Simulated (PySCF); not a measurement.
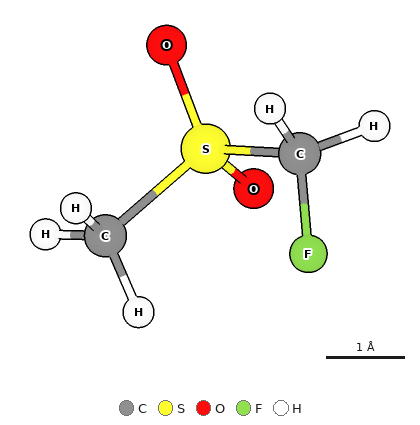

Fig. 1: The structure (ball-and-stick view, seen at a tilt).

## Run report: C$_{2}$H$_{5}$FO$_{2}$S, excited-state calculation

The run: excited-state calculation of C$_{2}$H$_{5}$FO$_{2}$S. Method and program: TDDFT BP86/3-21G, vertical, gas phase, core orbitals frozen in the response (PySCF 2.14.0).

The geometry comes from this level: GFN2-xTB. It belongs to a series of runs on one base structure; here: BP86/3-21G; 3 states; aux def2-universal-jkfit.

Input
```
{"job": {"kind": "uv", "xc": "BP86", "basis": "3-21G", "nstates": 3, "ntriplets": 0, "tda": false, "scf": {"aux": "def2-universal-jkfit"}}, "charge": 0, "multiplicity": 1}
C     -1.431274    -0.238124    -0.122153
S      0.005106     0.750927     0.351352
O      0.057266     1.935712    -0.449770
O      0.044191     0.894958     1.778551
C      1.428585    -0.339312    -0.105278
F      1.145464    -0.894744    -1.310906
H     -1.395647    -0.391846    -1.192738
H     -2.312416     0.326391     0.156292
H     -1.391422    -1.173469     0.420160
H      2.333399     0.261847    -0.190317
H      1.522171    -1.129668     0.638845
```

The first line tells a small driver script what to run in PySCF; the rest is the geometry in Å.

Machine: 1 CPU thread, shared host.

Run as:
```bash
OMP_NUM_THREADS=1 python <driver script> task.json out
```

The program's output
```
final grid: 95048 points
cycle   1  E = -723.3226347011  dE =  1.308e+00  |g| = 1.373e+00  |ddm| = 3.596e+00
cycle   2  E = -720.6771014745  dE =  2.646e+00  |g| = 3.612e+00  |ddm| = 7.518e+00
cycle   3  E = -723.6224189463  dE = -2.945e+00  |g| = 5.625e-01  |ddm| = 6.562e+00
cycle   4  E = -723.6936884217  dE = -7.127e-02  |g| = 2.765e-01  |ddm| = 1.183e+00
cycle   5  E = -723.7041491073  dE = -1.046e-02  |g| = 1.564e-01  |ddm| = 3.761e-01
cycle   6  E = -723.7088102412  dE = -4.661e-03  |g| = 4.736e-02  |ddm| = 2.111e-01
cycle   7  E = -723.7092412402  dE = -4.310e-04  |g| = 1.813e-02  |ddm| = 6.220e-02
cycle   8  E = -723.7093071069  dE = -6.587e-05  |g| = 3.077e-03  |ddm| = 2.282e-02
cycle   9  E = -723.7093090425  dE = -1.936e-06  |g| = 7.481e-04  |ddm| = 5.076e-03
cycle  10  E = -723.7093091988  dE = -1.562e-07  |g| = 2.869e-04  |ddm| = 1.287e-03
cycle  11  E = -723.7093092049  dE = -6.168e-09  |g| = 6.570e-05  |ddm| = 5.332e-04
cycle  12  E = -723.7093092061  dE = -1.118e-09  |g| = 1.435e-05  |ddm| = 1.124e-04
cycle  13  E = -723.7093092061  dE = -6.276e-11  |g| = 2.636e-06  |ddm| = 2.383e-05
converged SCF energy = -723.7093092061

Static polarisability (au): isotropic 42.032, principal 39.189 41.309 45.599

Singlet excitations
state   eV       nm        f      main configurations
  1   6.6942    185.2   0.00428   H-1->L 0.85, H->L 0.13
  2   6.8178    181.9   0.02243   H-2->L 0.56, H->L 0.36
  3   7.0151    176.7   0.06774   H-2->L 0.43, H->L 0.41
```

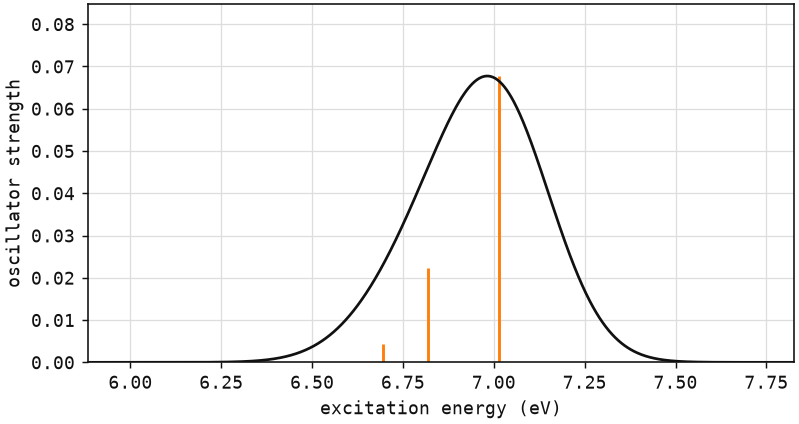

Fig. 2: Computed excitations as sticks (degenerate states added up, dark ones marked on the axis), with a Gaussian envelope of 0.35 eV full width at half maximum, scaled to the tallest. Of the 3 states the lowest lies at 6.69 eV (f = 0.004); the strongest line is at 7.02 eV, or 177 nm (f = 0.068).

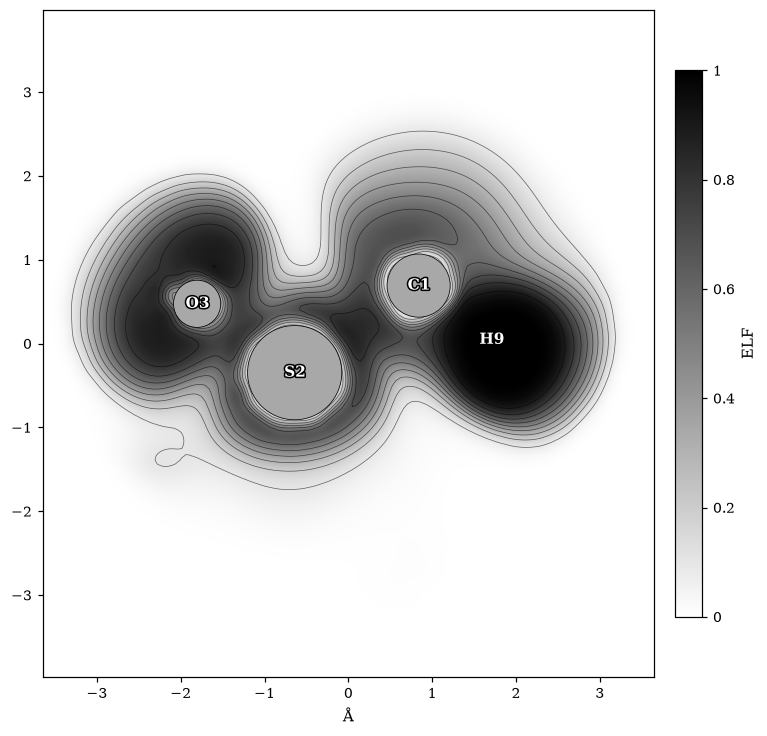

Fig. 3: Electron localisation function on the plane of atoms S2, C1 and H9. Grey discs, where drawn, cover atomic cores. Atoms in the plane: C, S, O and H. C–S (1.81 Å): the ELF peaks at about 0.85 between the atoms (a shared electron pair).

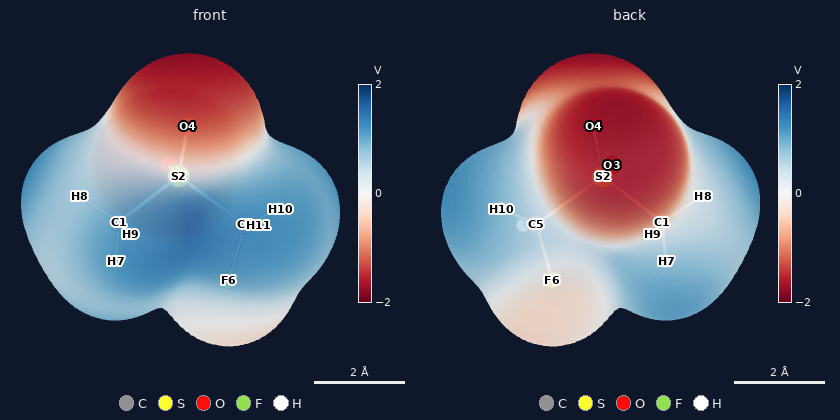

Fig. 4: The molecular electrostatic potential painted on the density surface at 0.001 e/bohr³, seen at a tilt and from behind; red is negative and blue positive. A positive charge is drawn to the negative regions and a negative charge to the positive ones. Its dipole moment is 3.50 D.

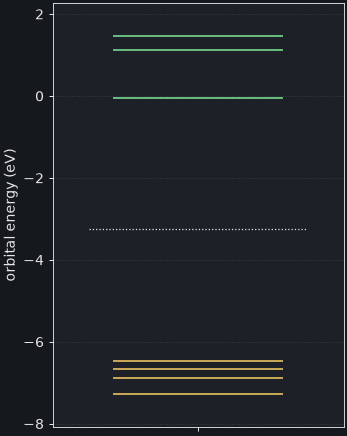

Fig. 5: Orbital energies near the frontier; the dotted line parts filled from empty levels, and levels within 0.02 eV of each other stand side by side. Highest filled −6.47 eV, lowest empty −0.04 eV, 6.43 eV apart.

Results in brief

```csv
quantity,value
outcome,converged
total energy,−723.709309 hartree
HOMO,−6.47 eV
LUMO,−0.04 eV
dipole moment,3.50 D
mean polarisability,42.03 a.u.
lowest excitation,6.69 eV
wall time,7.5 s
peak memory,0.4 GiB
```

Remarks

Settings chosen away from the usual ones: BP86/3-21G; 3 states; aux def2-universal-jkfit.

Hardware used: one thread of Arm Neoverse V2. The machine was shared with other jobs.
